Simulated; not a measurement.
# C₂H₆Al₂ (SMILES [CH2]1[CH2][AlH][AlH]1): what the fields show

The calculation's input:

```
crystal:
  periodic: [false, false, false]
  atoms:
    - symbol: C
      position_ang: [-1.741306, -0.030662, 0.988047]
    - symbol: C
      position_ang: [-1.835443, -1.246144, 0.008755]
    - symbol: Al
      position_ang: [-1.764315, -0.905421, 2.797801]
    - symbol: Al
      position_ang: [-1.208822, -2.786341, 1.138397]
    - symbol: H
      position_ang: [-2.140449, -0.298784, 4.234287]
    - symbol: H
      position_ang: [-0.626758, -4.216704, 0.704536]
    - symbol: H
      position_ang: [-0.751660, 0.446808, 0.887876]
    - symbol: H
      position_ang: [-2.475628, 0.758140, 0.776621]
    - symbol: H
      position_ang: [-1.342765, -1.068197, -0.956514]
    - symbol: H
      position_ang: [-2.894267, -1.446866, -0.227935]
basis:
  gaussian: {orbitals: def2-TZVPD}
hamiltonian: {xc: pbe0}
output: {forces: true, orbitals: {seedname: orbitals}}
```

Run with:

```sh
dft run input.yaml --threads 1 --pin off --max-ram 2610MiB --events-out events.jsonl --progress --plain --runs-dir runs
```

Geometry: B3LYP/6-31G*.

These are results of isolated molecule in a Gaussian basis; Kohn-Sham density functional theory, functional PBE0, not measurements.

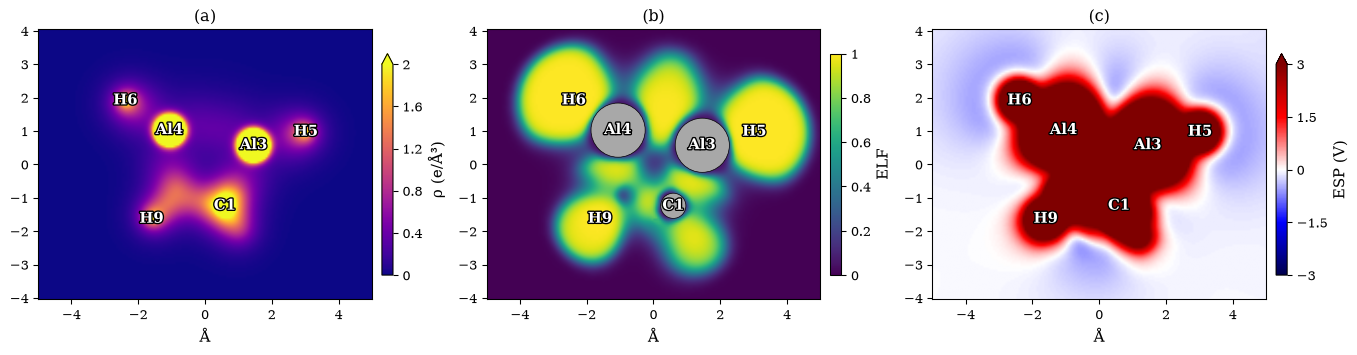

Figure 1. (a) electron density; (b) electron localisation function; (c) molecular electrostatic potential on the plane of atoms C1, Al3 and H5. Grey discs cover the atomic cores in the ELF map.

Question: Interpret the plot.

Answer:
- Atoms in the plane: C, Al and H.
- C–Al (2.01 Å): ρ is about 0.67 e/Å³ halfway; the ELF peaks at about 0.95 between the atoms, as expected for a polar covalent bond.
- Al–Al (2.57 Å): the density is about 0.32 e/Å³ at the midpoint; the ELF peaks at about 0.90 between the atoms; a covalent bond.
- Al–H (1.60 Å): ρ is about 0.54 e/Å³ halfway; the ELF climbs to about 1 towards the hydrogen.
- In this plane, outside the dense part of the molecule, the potential is most negative (−0.6 V) near C1.

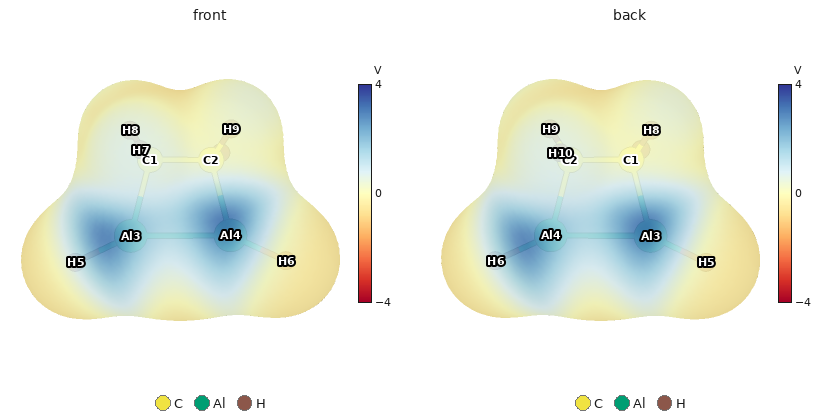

Figure 2. The electrostatic potential painted on the density surface at 0.002 e/bohr³, seen from the front and from behind; the colour scale runs from red (negative) to blue (positive).

Question: Where is the surface potential most negative and most positive?

Answer: The most negative region (about −0.5 V) lies over C1, C2, H5 and H6, the most positive (about +3.0 V) over Al3 and Al4.

Question: How polar is the molecule by this calculation?

Answer: Its dipole moment is 0.11 D.

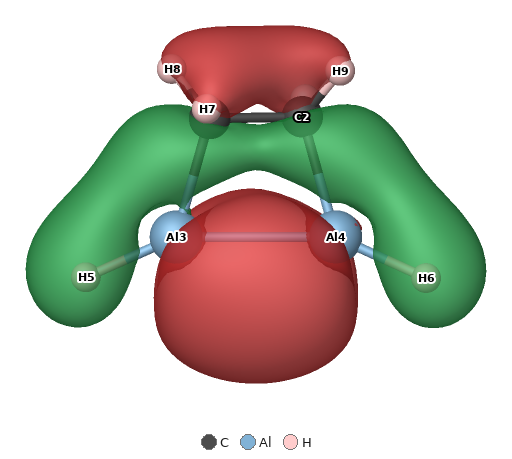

Figure 3. One frontier orbital at ±0.06 Å⁻³ᐟ² (green and red are the two phases), seen across its widest extent.

Question: Which orbital is it: HOMO or LUMO?

Answer: The HOMO, at −6.06 eV. By Hirshfeld shares it lies mainly on Al4 (about 35 %), Al3 (about 35 %), C2 (about 10 %) and C1 (about 10 %).

Run time: the run behind this (10 atoms in its input) took 29 s of wall time on one thread of AMD EPYC (Zen 3). The host was shared with other jobs. The program was a development build.
